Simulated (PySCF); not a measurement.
**BFSi (triplet): density, localisation and related maps**

Input file:

```
# FB=[Si]
import pyscf.grad
from pyscf import gto, dft

mol = gto.M(
    atom='input.xyz',
    max_memory=3720,
    verbose=3,
    spin=2,
    basis='def2-tzvpd',
    charge=0,
)

mf = dft.UKS(mol)
mf.xc = 'pbe0'
mf = mf.density_fit(auxbasis='def2-universal-jkfit')
mf.conv_tol = 1e-09
mf.max_cycle = 100
mf.grids.level = 3
mf.kernel()
if not mf.converged:
    mf = mf.newton().run(mf.mo_coeff, mf.mo_occ)
for _ in range(3):
    mo, _, stable, _ = mf.stability(return_status=True)
    if stable:
        break
    mf.kernel(mf.make_rdm1(mo, mf.mo_occ))

e_tot = mf.e_tot
print('E(%s) = %.9f' % ('PBE0', e_tot))
grad = mf.Gradients().kernel()
mf.analyze()
```

Launched as:

```sh
OMP_NUM_THREADS=2 python calc.py
```

Geometry: PBE0-D3(BJ)/def2-SVP.

All numbers below come from PySCF 2.14.0, Gaussian-basis quantum chemistry of an isolated molecule with PySCF, energy and nuclear gradient, functional PBE0.

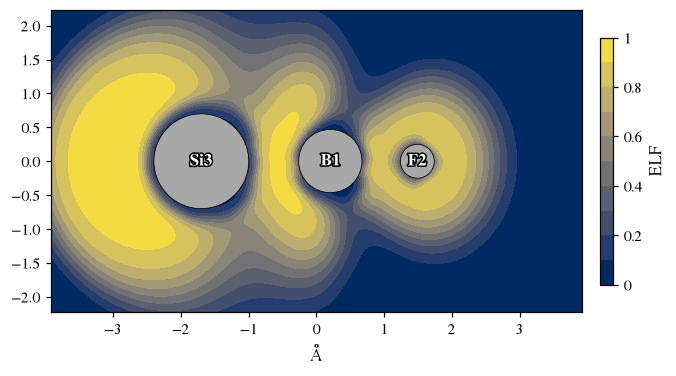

Figure 1. Electron localisation function on a plane that holds the molecular axis. Grey discs cover the atomic cores.

**What do the fields say about this system?**

Atoms in the plane: B, F and Si.
B–F (1.28 Å): the ELF peaks at about 0.85 between the atoms (a polar covalent bond).
Si–B (1.90 Å): the ELF peaks at about 0.95 between the atoms, as expected for localised, covalent bonding.
The ELF also peaks beside F2 and Si3, away from the bonds: non-bonding electrons, paired or unpaired.

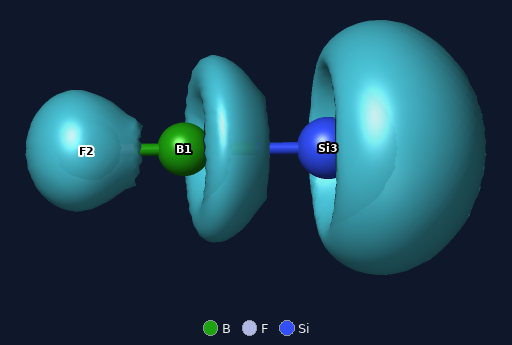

Figure 2. Isosurface of the ELF at 0.75 (cyan), seen from one side. Only the valence region is drawn (cores and ρ < 0.01 e/Å³ removed).

**What do the ELF domains correspond to?**

The ELF exceeds this value in one region between bonded B–Si atoms (shared pairs), one region on F in which the atom's valence shell and bonds are merged and one lobe on Si, pointing away from the bonds (non-bonding electrons).

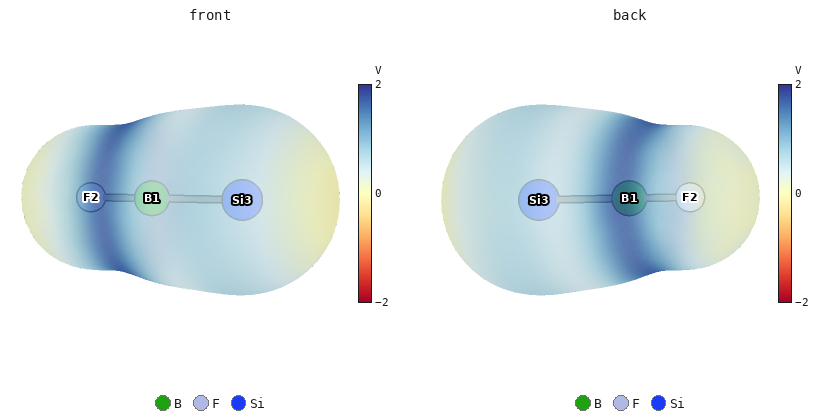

Figure 3. The electrostatic potential painted on the density surface at 0.004 e/bohr³, seen from the front and from behind; the colour scale runs from red (negative) to blue (positive).

**Describe the electrostatic potential map.**

The most negative region (about −0.1 V) lies over Si3, the most positive (about +1.7 V, or +39 kcal/mol for a unit charge) over B1.

**How polar is the molecule by this calculation?**

Its dipole moment is 0.77 D.

Time and hardware: the PySCF run behind this (3 atoms in its input) took 35 s on 2 threads of Arm Neoverse V2. The host was shared with other jobs.
